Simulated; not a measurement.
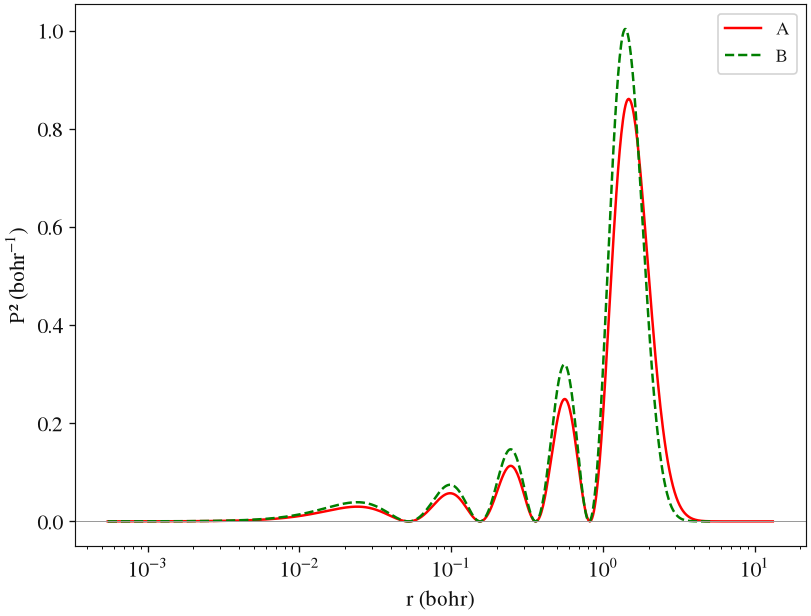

Two charge states of uranium were computed: U in [Rn] 5f3 6d1 7s2 (open shells shared over both j by 2j + 1); U⁷⁺ in [Xe] 4f14 5d10 6s2 6p5 (open shells shared over both j by 2j + 1). Theory: Dirac Kohn-Sham, PBE, spin-unpolarised, spherical densities, finite nucleus (computed with the in-house radial solver).

The plot shows P² of the 6p1/2 orbital in both runs (large components where relativistic).

Q: Which curve belongs to which run?

Answer: A is U in [Rn] 5f3 6d1 7s2 (open shells shared over both j by 2j + 1) (⟨r⟩ = 1.65 bohr, eigenvalue −29.9 eV); B is U⁷⁺ in [Xe] 4f14 5d10 6s2 6p5 (open shells shared over both j by 2j + 1) (⟨r⟩ = 1.49 bohr, eigenvalue −108.4 eV). Fewer electrons screen less, so the orbital shrinks.

Time and hardware: of two timed runs behind this, the shorter needed 0.15 s of wall time and the longer 2.9 s, on one thread (processor not recorded).
